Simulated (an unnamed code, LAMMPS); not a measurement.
# Zn23Cd16S39 with crystalline order left by the classical run (78 atoms): a short ab initio trajectory, part 3 of 3

How do the atoms of Zn23Cd16S39 with crystalline order left by the classical run (78 atoms) move, and what local order do they keep?

unnamed code; Kohn-Sham DFT, LDA, PAW (set soft_2), plane waves.

The cell: 23 Zn, 16 Cd and 39 S. The quench rate of 5 K/ps is many orders above laboratory rates. The network of bonds at the start is that of the classical potential that made the cell. Only the Γ point is sampled, in a cell whose shortest periodic width is 12 Å.

So far. Step 3 (Dynamics started at 300 K): Over the second half of 104 fs the temperature averages 552 K, rising from about 517 to 601 K (means over the first and last quarter of that half). The conserved energy stays within 0.060 meV/atom, peak to peak. From first frame to last Zn has the largest mean square displacement, 0.17 Å² at the end; the farthest move is 0.97 Å. The mean temperature of 552 K lies well off the 300 K of the input, so the thermostat hasn't yet brought the run to equilibrium.

### Step 5. Single point at the last frame

The last frame is solved again with fuller output, to read the electronic structure of a thermally displaced geometry.

input.yaml

```yaml
crystal:
  lattice:
    - [12.2258, 0.0, 0.0]
    - [0.0, 12.2258, 0.0]
    - [0.0, 0.0, 12.2258]
  atoms:
    - { symbol: Zn, position: [0.12557, 0.61177, 0.03225] }
    - { symbol: Zn, position: [0.64662, 0.23727, 0.41864] }
    - { symbol: Zn, position: [0.64522, 0.40693, 0.16117] }
    - { symbol: Zn, position: [0.60842, 0.06447, 0.70671] }
    - { symbol: Zn, position: [0.01405, 0.89005, 0.02687] }
    - { symbol: Zn, position: [0.28618, 0.91169, 0.10028] }
    - { symbol: Zn, position: [0.39825, 0.64436, 0.92393] }
    - { symbol: Zn, position: [0.52586, 0.33838, 0.89094] }
    - { symbol: Zn, position: [0.76592, 0.30442, 0.71576] }
    - { symbol: Zn, position: [0.42976, 0.47982, 0.36189] }
    - { symbol: Zn, position: [0.03162, 0.95419, 0.30041] }
    - { symbol: Zn, position: [0.52783, 0.7058, 0.18448] }
    - { symbol: Zn, position: [0.84259, 0.66142, 0.21632] }
    - { symbol: Zn, position: [0.8336, 0.47955, 0.44607] }
    - { symbol: Zn, position: [0.09585, 0.50398, 0.3288] }
    - { symbol: Zn, position: [0.91229, 0.40118, 0.97995] }
    - { symbol: Zn, position: [0.98686, 0.74718, 0.52642] }
    - { symbol: Zn, position: [0.32822, 0.4472, 0.11848] }
    - { symbol: Zn, position: [0.8571, 0.04767, 0.5215] }
    - { symbol: Zn, position: [0.95431, 0.54932, 0.76994] }
    - { symbol: Zn, position: [0.01083, 0.12772, 0.81473] }
    - { symbol: Zn, position: [0.34106, 0.09159, 0.8557] }
    - { symbol: Zn, position: [0.71795, 0.58013, 0.93896] }
    - { symbol: Cd, position: [0.24799, 0.54159, 0.64482] }
    - { symbol: Cd, position: [0.58234, 0.91664, 0.97856] }
    - { symbol: Cd, position: [0.22804, 0.1938, 0.27179] }
    - { symbol: Cd, position: [0.82007, 0.85357, 0.76636] }
    - { symbol: Cd, position: [0.37629, 0.25279, 0.58048] }
    - { symbol: Cd, position: [0.40903, 0.81911, 0.65436] }
    - { symbol: Cd, position: [0.14098, 0.82223, 0.80445] }
    - { symbol: Cd, position: [0.68057, 0.76095, 0.48606] }
    - { symbol: Cd, position: [0.1751, 0.02271, 0.56493] }
    - { symbol: Cd, position: [0.28682, 0.76173, 0.39174] }
    - { symbol: Cd, position: [0.20832, 0.33929, 0.89344] }
    - { symbol: Cd, position: [0.03286, 0.3006, 0.56257] }
    - { symbol: Cd, position: [0.46119, 0.99553, 0.40249] }
    - { symbol: Cd, position: [0.70074, 0.98093, 0.23101] }
    - { symbol: Cd, position: [0.59122, 0.52677, 0.60994] }
    - { symbol: Cd, position: [0.90969, 0.24864, 0.28405] }
    - { symbol: S, position: [0.06085, 0.49038, 0.90284] }
    - { symbol: S, position: [0.96784, 0.73484, 0.10262] }
    - { symbol: S, position: [0.84589, 0.86262, 0.5672] }
    - { symbol: S, position: [0.51782, 0.36209, 0.47426] }
    - { symbol: S, position: [0.36986, 0.45173, 0.93502] }
    - { symbol: S, position: [0.69136, 0.77104, 0.26213] }
    - { symbol: S, position: [0.71544, 0.16534, 0.5814] }
    - { symbol: S, position: [0.23673, 0.74176, 0.97512] }
    - { symbol: S, position: [0.64607, 0.43405, 0.79145] }
    - { symbol: S, position: [0.27713, 0.94999, 0.72071] }
    - { symbol: S, position: [0.58351, 0.11718, 0.28939] }
    - { symbol: S, position: [0.79634, 0.50635, 0.08607] }
    - { symbol: S, position: [0.87793, 0.25717, 0.86015] }
    - { symbol: S, position: [0.13164, 0.99215, 0.11894] }
    - { symbol: S, position: [0.00444, 0.11612, 0.61214] }
    - { symbol: S, position: [0.42164, 0.62957, 0.71803] }
    - { symbol: S, position: [0.17594, 0.15476, 0.85312] }
    - { symbol: S, position: [0.5904, 0.26626, 0.05479] }
    - { symbol: S, position: [0.40552, 0.01176, 0.0074] }
    - { symbol: S, position: [0.0761, 0.31077, 0.36114] }
    - { symbol: S, position: [0.06409, 0.66872, 0.66969] }
    - { symbol: S, position: [0.40363, 0.83853, 0.24363] }
    - { symbol: S, position: [0.26333, 0.56504, 0.43064] }
    - { symbol: S, position: [0.50495, 0.51228, 0.19963] }
    - { symbol: S, position: [0.93662, 0.60509, 0.37062] }
    - { symbol: S, position: [0.74308, 0.36101, 0.32075] }
    - { symbol: S, position: [0.11322, 0.86268, 0.43254] }
    - { symbol: S, position: [0.87208, 0.05256, 0.32204] }
    - { symbol: S, position: [0.69051, 0.9892, 0.83805] }
    - { symbol: S, position: [0.56369, 0.7103, 0.99719] }
    - { symbol: S, position: [0.81194, 0.65891, 0.80259] }
    - { symbol: S, position: [0.16431, 0.50044, 0.16122] }
    - { symbol: S, position: [0.30246, 0.1168, 0.44699] }
    - { symbol: S, position: [0.88156, 0.42315, 0.61723] }
    - { symbol: S, position: [0.21009, 0.34963, 0.65114] }
    - { symbol: S, position: [0.46817, 0.18686, 0.76545] }
    - { symbol: S, position: [0.386, 0.26794, 0.1615] }
    - { symbol: S, position: [0.55635, 0.9119, 0.55445] }
    - { symbol: S, position: [0.98691, 0.94032, 0.85576] }
kpoints:
  mp_grid: { grid: [1, 1, 1] }
hamiltonian:
  xc: lda
scf:
  occupations: { method: gaussian, width: 0.025 }
output:
  forces: true
  stress: true
  populations: true
  dos:
    method: { smearing: { sigma: 0.1 } }
    de: 0.1
    projected: { site_lists: { Cd: [Cd], S: [S], Zn: [Zn] } }
  eigenvalues: true
  write_density: true
  write_potential: true
  volumetric_format: npy
```

Started as:

```sh
> dft run input.yaml --threads 4 --pin off --max-ram 8192MiB --backend cpu --events-out ev --progress --plain --runs-dir out
```

Numbers of over 12 decimals in the logs are rounded to 6 here.

The program printed:

```text
[...]
Crystal: 78 atoms, lattice volume = 1827.393 Å³
Basis set: ecut = 420 eV, 35729 PW (Γ)
Bands: 498, of which v1, the nominal top of the filled ones, is band 415 counted from 1 (414 counted from 0)
Symmetry: 1 space group operations
[...]
k-points: 1
[...]
SCF iter   1: F=—  HF=-238497.666426 eV  |F-HF|=—  |Δ(HF+E_count)|=         —  Δρ=8.73e-3  dr2=2.76e0  ethr=1.77e-3  ⟨swp⟩=6.0  Hψ=1809  notcnv=0  defer=31
[...]
SCF iter  13: F=-238497.064234 eV  HF=-238497.064234 eV  |F-HF|=2.73e-8  |Δ(HF+E_count)|=   7.34e-8  Δρ=1.48e-6  dr2=7.82e-8  ethr=1.20e-11  ⟨swp⟩=15.0  Hψ=3699  notcnv=0
SCF 1 converged in 13 iterations: F = -238497.064234 eV  dr2 = 7.82e-8
[...]
SCF converged after 13 iterations
Free energy (F): -238497.064234 eV
[...]
Internal energy: -238497.064222 eV  (E = F + TS)
E sigma→0 (E₀):  -238497.064228 eV
Entropy (-TS):   -0.000012 eV (-0.000 meV/atom)
Fermi energy:    5.621944 eV
[...]
--- Forces (eV/Å), atoms counted from 1 ---
  atom   1  Zn    -1.09162533     1.05735165    -0.22914389
  atom   2  Zn    -0.18857448    -0.46594540     0.08849961
  atom   3  Zn     0.64803283    -0.40760172    -0.42860726
  atom   4  Zn    -0.91343170     0.77238572    -1.17895022
  atom   5  Zn    -0.17792048    -0.19114048    -0.03556114
  atom   6  Zn     0.96169401    -1.08988712    -0.15248060
  atom   7  Zn    -0.13280745     0.03365717    -0.52250893
  atom   8  Zn    -0.33291898    -0.30698409     0.27751831
  atom   9  Zn     0.16632333     0.11825689    -0.05749488
  atom  10  Zn    -0.44347593    -0.09203345     0.32083798
  atom  11  Zn     0.29385436     0.30330327    -1.11850962
  atom  12  Zn     0.16430978    -0.18688341    -0.09214231
  atom  13  Zn    -0.01155896     0.30222308    -0.35492543
  atom  14  Zn    -0.46376354    -0.51034795     0.28569161
[...]
atom  77  S     -0.16489054     0.00446680     0.56745079
  atom  78  S     -0.45497135     0.22150538    -0.07049655
  max |Σ_I F_I| component: 1.55e-4 eV/Å
--- Stress (GPa, compression-positive) ---
       -1.653021       0.386932       0.020136
        0.386932      -2.580474      -1.975762
        0.020136      -1.975762      -2.973082
  P = ⅓ Tr σ = -2.4022 GPa (-24.022 kbar)
--- Band table (eV) ---
[...]
--- Löwdin populations: 78 sites ---
  site symbol       q [e]
     0     Zn     10.7196
     1     Zn     10.7293
     2     Zn     10.7185
[...]
77      S      7.0142
  spilling = 0.009996 (of n_electrons = 830.000000)
```

It took 14 s on 4 threads of AMD EPYC 9R45, shared host; peak memory 2.6 GiB; 52 s of CPU time.

Read from the output:

| Property | Result |
| --- | --- |
| free energy | -238497.0642 eV |
| free energy per atom | -3057.6547 eV/atom |
| SCF cycles | 13 |
| pressure | -2.402 GPa |
| r.m.s. force component | 0.5117 eV/Å |
| longest force | 2.505 eV/Å |
| Fermi energy | 5.622 eV |
| spacing of highest filled and lowest empty level | 0.1391 eV |
| spilling of the projection | 0.009996 |

Neighbours are counted within 3.02 Å (S-Zn), 3.12 Å (S-Cd), the cutoffs taken from the dynamics.

Length of the force by element and coordination:

```
element  coordination  atoms  mean length of the force (eV/Å)  spread  least   most
     Cd           all     16                            0.692   0.264  0.266   1.29
     Cd             3      8                            0.703   0.340  0.266   1.29
     Cd             4      8                            0.681   0.155  0.422  0.879
      S           all     39                            0.773   0.444  0.261   2.51
      S             2      2                            0.689   0.293  0.396  0.982
      S             3      9                             1.04   0.585  0.561   2.51
      S             4     28                            0.693   0.358  0.261   1.94
     Zn           all     23                            0.840   0.480  0.165   1.68
     Zn             3      5                            0.710   0.306  0.264   1.20
     Zn             4     18                            0.876   0.512  0.165   1.68
```

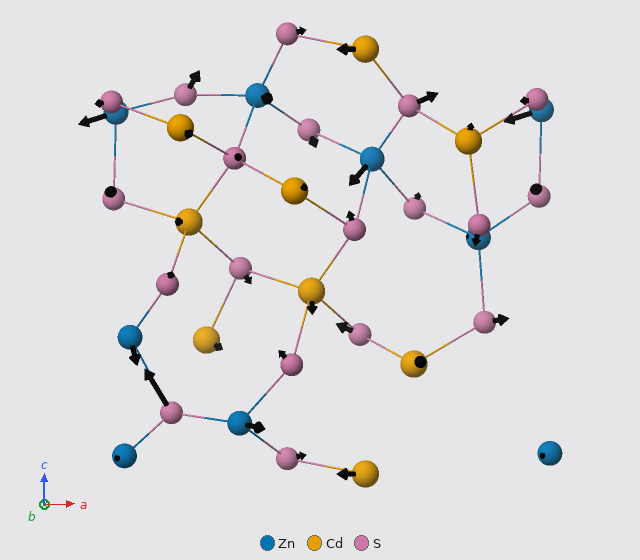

Forces as arrows; the longest in the cell is 2.51 eV/Å. Drawn is a slice 5 Å thick, seen along the normal of the ac plane. Bonds to atoms that aren't drawn are left out.

Density of states as counts of states in windows of 1 eV (from the Fermi level), total and the larger projections:

```
from (eV)  to (eV)  total   Zn d   S p  Cd d  Zn s   S s
      -18      -14    0.0    0.0   0.0   0.0   0.0   0.0
      -14      -13   10.0    0.2   0.1   0.2   1.5   7.6
      -13      -12   54.9    1.5   0.4   2.0   3.1  45.9
      -12      -11   13.0    0.5   0.1   0.5   0.4  11.3
      -11       -9    0.0    0.0   0.0   0.0   0.0   0.0
       -9       -8   74.4    0.7   3.5  69.1   0.2   0.6
       -8       -7  119.3   31.5   5.3  80.2   0.6   1.1
       -7       -6  196.1  181.9   8.1   2.4   1.1   1.7
       -6       -5   14.2    2.0   7.6   0.3   3.2   0.4
       -5       -4   39.6    3.1  23.5   1.0   4.9   1.6
       -4       -3   37.2    2.1  27.4   0.9   1.6   1.5
       -3       -2   53.6    2.4  45.5   1.1   0.8   0.7
       -2       -1   60.9    2.4  53.4   1.4   0.4   0.4
       -1        0   29.3    0.9  25.2   0.5   0.3   0.4
        0        1    3.5    0.0   1.8   0.0   0.2   0.2
        1        2    6.3    0.0   1.7   0.0   0.4   0.3
        2        3   22.6    0.1   4.7   0.0   4.7   1.2
        3        4   39.8    0.1   7.7   0.1   7.7   1.6
        4        5   43.0    0.1   5.5   0.0   5.5   0.6
```

The stored curve holds about 702 of the 830 electrons; the rest, give or take the few that broadening carries across the Fermi level, lie in deeper levels below its range.

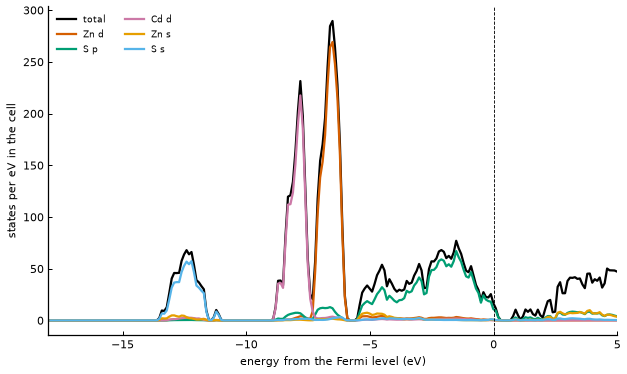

Total and projected density of states, with the broadening of the input.

The levels nearest the highest filled one (over half full), pooled over k-points and spins:

```
level less the highest filled one (eV)  occupation
                                -0.374           2
                                -0.316           2
                                -0.278           2
                                -0.118           2
                                -0.082           2
                                     0           2
                                 0.139           0
                                  0.96           0
                                  1.36           0
                                  1.57           0
                                  1.86           0
                                  2.19           0
```

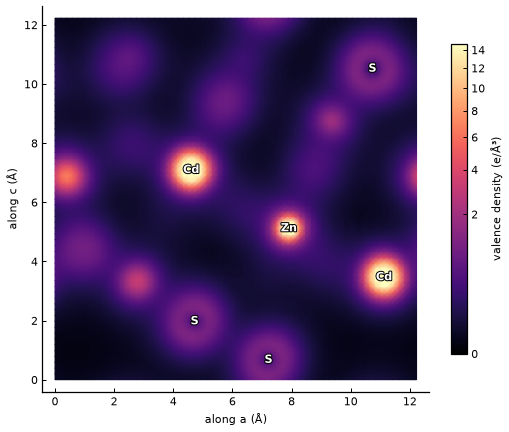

Valence density in the ac plane at fractional y = 0.253, with atoms of Zn and Cd and S within 0.2 Å of it. It is the smooth field of the valence electrons, not physical close to the nuclei. The colour scale is stretched toward low values.

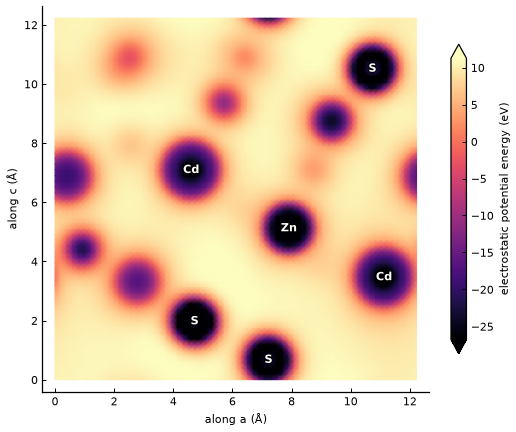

Electrostatic potential energy in the ac plane at fractional y = 0.253, with atoms of Zn and Cd and S within 0.2 Å of it. With pseudopotentials it is smooth inside the atoms' cores, unlike the true potential.

Within 0.4 eV of the Fermi level the largest share is S p (82 % of the projected weight).

The surroundings of S63, picked at random, nearest first, numbered as they follow in the input and with coordinates relative to it.

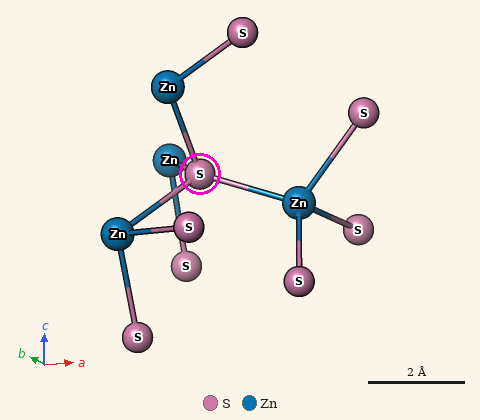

The atoms of the table, within 3.8 Å (arrows a, b, c point along x, y, z); some may hide others; the central atom is ringed.

```
atom      x      y      z  distance (Å)  bonds     Fx     Fy  Fz (eV/Å)
 S63   0.00   0.00   0.00          0.00      4  -1.12   1.53       0.43
 Zn3   1.71  -1.29  -0.47          2.20      4   0.65  -0.41      -0.43
Zn10  -0.92  -0.40   1.98          2.22      3  -0.44  -0.09       0.32
Zn12   0.28   2.37  -0.19          2.39      4   0.16  -0.19      -0.09
Zn18  -2.16  -0.80  -0.99          2.51      4   1.21  -0.96       0.00
 S76  -1.45  -2.99  -0.47          3.35      2  -0.14   0.36      -0.10
 S69   0.72   2.42  -2.47          3.54      4  -0.05  -0.45      -0.23
 S57   1.04  -3.01  -1.77          3.64      2  -0.98   0.08       0.07
 S44  -1.65  -0.74  -3.24          3.71      4   0.34   0.25       0.00
 S65   2.91  -1.85   1.48          3.75      4   0.95   0.22       0.29
 S51   3.56  -0.07  -1.39          3.82      4  -0.09  -0.41       0.25
 S43   0.16  -1.84   3.36          3.83      4  -0.56   0.59       0.77
```

The column of bonds counts only the pairs S-Zn within 3.02 Å, S-Cd within 3.12 Å; other neighbours, such as metal atoms beside each other in a compound, aren't counted, and periodic images can show an atom twice.

### Step 6. What came out

| Quantity | Value |
| --- | --- |
| mean temperature, second half | 551.6 K |
| temperature swing, second half | 41.65 K |
| slope of the conserved energy against time, by least squares | -0.4337 meV/atom/ps |
| free energy per atom | -3057.6547 eV/atom |
| pressure | -2.402 GPa |
| r.m.s. force component | 0.5117 eV/Å |
| spacing of highest filled and lowest empty level | 0.1391 eV |
| wall time of the 2 DFT runs | 5.1 min |

Over the second half of 104 fs the temperature averages 552 K, rising from about 517 to 601 K (means over the first and last quarter of that half). The conserved energy stays within 0.060 meV/atom, peak to peak. The mean temperature of 552 K lies well off the 300 K of the input, so the thermostat hasn't yet brought the run to equilibrium. The count of bonds goes from 144 in the first frame to 143 in the last, by one set of cutoffs: 1 pairs passed out of them and 0 came within. The run spans 0.10 ps, too short for its means to be equilibrium values. Counting bonds as in the table, 50 % of Cd atoms have 3 and as many 4, 72 % of S atoms have 4 and 78 % of Zn atoms have 4 bonded neighbours. The highest filled and lowest empty levels lie only 0.14 eV apart (at Γ alone), which on so few k-points needn't be a gap.

What to keep in mind: The starting topology of bonds comes from the classical model; in DFT 1 of its 144 bonded pairs passed out of the cutoffs and 0 came within them. The pressure of -2.4 GPa is that of one thermal frame at a volume set beforehand, without the kinetic term.

[Logs are printed without paths, hosts, clocks, repeated set-up lines and the standing remarks that a program may print on its own settings, such as how far it seeks lower states.]

[Hosts, paths, dates, database ids (printed as entryN), source tags and the programs' standing remarks are cut or masked in the printed files.]
